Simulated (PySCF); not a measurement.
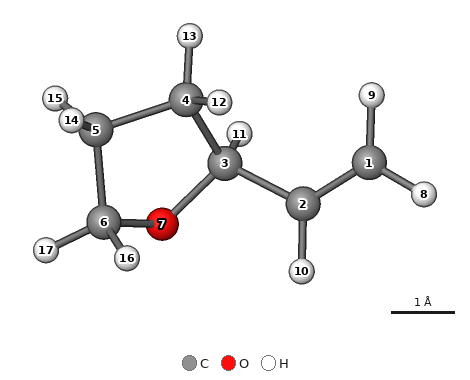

*The structure (ball-and-stick view, seen at a tilt; atoms are numbered from 1 in the order of the input).*

# C₆H₁₀O: spin–spin coupling calculation

The run: spin–spin coupling calculation of C₆H₁₀O. Method and program: B3LYP/6-31G* H:pcJ-1 indirect spin-spin coupling, non-relativistic, gas phase (PySCF 2.14.0).

The geometry comes from this level: GFN2-xTB.

**Input**
```
{"job": {"xc": "B3LYP", "basis": {"default": "6-31G*", "H": "pcJ-1"}, "nuclei": ["H", "F", "P", "Si", "B"], "kind": "j"}, "charge": 0, "multiplicity": 1}
C      2.581061    -0.042447     0.583824
C      1.645260    -0.239953    -0.325180
C      0.367837     0.553485    -0.424129
C     -0.441233     0.553805     0.898322
C     -1.824079     0.052191     0.476847
C     -1.493122    -0.730338    -0.793703
O     -0.487045     0.023720    -1.429172
H      3.481216    -0.631870     0.608624
H      2.488446     0.720999     1.338957
H      1.753135    -1.003721    -1.082681
H      0.611967     1.576443    -0.740344
H      0.018106    -0.133129     1.609463
H     -0.479728     1.543857     1.346978
H     -2.301605    -0.563955     1.234932
H     -2.477784     0.889640     0.232100
H     -1.121277    -1.734978    -0.539587
H     -2.328152    -0.821719    -1.488998
```

The first line tells a small driver script what to run in PySCF; the rest is the geometry in Å.

Hardware: 1 CPU thread, shared host.

Launched with:
```bash
OMP_NUM_THREADS=1 python <driver script> task.json out
```

**Output**
```
coarse grid: 13808 points
cycle   1  E = -309.8112094473  dE =  8.737e-01  |g| = 6.559e-01  |ddm| = 3.502e+00
cycle   2  E = -309.7339564463  dE =  7.725e-02  |g| = 9.224e-01  |ddm| = 1.574e+00
cycle   3  E = -309.9035409068  dE = -1.696e-01  |g| = 1.207e-01  |ddm| = 1.051e+00
cycle   4  E = -309.9064171367  dE = -2.876e-03  |g| = 3.492e-02  |ddm| = 1.318e-01
cycle   5  E = -309.9067000403  dE = -2.829e-04  |g| = 7.402e-03  |ddm| = 3.723e-02
cycle   6  E = -309.9067108311  dE = -1.079e-05  |g| = 2.428e-03  |ddm| = 8.576e-03
cycle   7  E = -309.9067123844  dE = -1.553e-06  |g| = 2.299e-04  |ddm| = 2.400e-03
final grid: 132176 points
cycle   8  E = -309.8519948423  dE = -4.385e-05  |g| = 7.177e-03  |ddm| = 2.555e-02
cycle   9  E = -309.8519877134  dE =  7.129e-06  |g| = 9.258e-03  |ddm| = 1.402e-02
cycle  10  E = -309.8520077301  dE = -2.002e-05  |g| = 1.219e-03  |ddm| = 8.094e-03
cycle  11  E = -309.8520080221  dE = -2.920e-07  |g| = 2.293e-04  |ddm| = 1.318e-03
cycle  12  E = -309.8520080314  dE = -9.259e-09  |g| = 7.395e-05  |ddm| = 2.485e-04
cycle  13  E = -309.8520080325  dE = -1.116e-09  |g| = 3.067e-05  |ddm| = 8.830e-05
cycle  14  E = -309.8520080327  dE = -2.236e-10  |g| = 8.622e-06  |ddm| = 3.110e-05
```

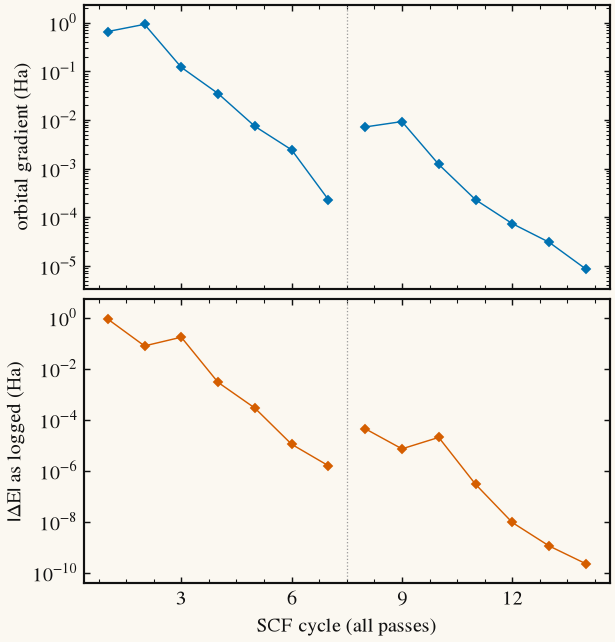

*Convergence of the self-consistent field: orbital gradient and size of the energy change against the SCF cycle. The dotted line marks the change from a coarse to the final integration grid.*

The first 7 cycles use a coarse grid, the final grid takes over at cycle 8, and the field converges after 14 cycles in all.

```
converged SCF energy = -309.8520080327

Indirect spin-spin couplings (Hz)
  i      j    bonds     total        FC       PSO       DSO        SD
  7 H    8 H    2     -0.652     0.030     2.799    -3.481         -
  7 H    9 H    3     12.786    13.296     0.117    -0.628         -
  7 H   10 H    4     -4.225    -3.674     0.945    -1.496         -
  7 H   13 H    6     -0.298    -0.039     0.549    -0.807         -
  7 H   14 H    6     -0.377    -0.021     0.774    -1.130         -
  7 H   15 H    6     -0.199    -0.040     0.248    -0.408         -
  8 H    9 H    3     17.927    19.538     1.612    -3.223         -
  8 H   10 H    4     -3.127    -3.216    -0.266     0.355         -
  8 H   11 H    5      0.473     0.004    -1.045     1.515         -
  8 H   12 H    5      0.448     0.194    -0.625     0.878         -
  8 H   14 H    6     -0.183     0.023     0.527    -0.733         -
  8 H   15 H    6     -0.281    -0.045     0.425    -0.661         -
  8 H   16 H    6     -0.293     0.085     0.811    -1.189         -
  9 H   10 H    3      2.518     3.017     1.229    -1.728         -
  9 H   11 H    4     -0.226     0.028     0.516    -0.770         -
  9 H   12 H    4     -1.158    -0.561     1.271    -1.867         -
  9 H   13 H    5      0.213     0.502     0.693    -0.982         -
  9 H   14 H    5     -0.411    -0.006     1.013    -1.418         -
  9 H   15 H    5      0.354     0.015    -0.736     1.075         -
  9 H   16 H    5     -0.226     0.063     0.665    -0.953         -
 10 H   11 H    3      5.556     6.202     1.374    -2.020         -
 10 H   12 H    3     10.310     9.993    -0.408     0.725         -
 10 H   13 H    4     -1.482    -0.891     1.383    -1.973         -
 10 H   14 H    4     -0.276    -0.168     0.212    -0.321         -
 10 H   15 H    4     -1.504    -0.789     1.549    -2.264         -
 10 H   16 H    4     -1.063    -0.490     1.295    -1.868         -
 11 H   12 H    2    -12.654   -12.361     1.740    -2.033         -
 11 H   13 H    3      9.631     9.467    -0.197     0.361         -
 11 H   14 H    3     11.311    12.119     1.656    -2.464         -
 11 H   16 H    4     -1.180    -0.563     1.300    -1.916         -
 12 H   13 H    3      0.205     0.666     0.963    -1.425         -
 12 H   14 H    3     10.718    10.561    -0.176     0.334         -
 12 H   15 H    4     -0.976    -0.371     1.353    -1.958         -
 12 H   16 H    4      0.268     0.829     1.274    -1.836         -
 13 H   14 H    2    -11.905   -11.521     1.928    -2.312         -
 13 H   15 H    3      4.988     4.882    -0.035     0.141         -
 13 H   16 H    3     -0.023     0.342     0.817    -1.181         -
 14 H   15 H    3     11.530    12.439     1.750    -2.659         -
 14 H   16 H    3      7.694     7.626    -0.015     0.084         -
 15 H   16 H    2     -8.573    -8.161     1.676    -2.089         -
```

**Key numbers**

```tsv
quantity	value
outcome	converged
total energy	−309.852008 hartree
HOMO	−6.70 eV
LUMO	0.33 eV
dipole moment	1.44 D
wall time	28 s
peak memory	0.94 GiB
```

Hardware: one thread of Intel Xeon Platinum 8488C. The machine was shared with other jobs.
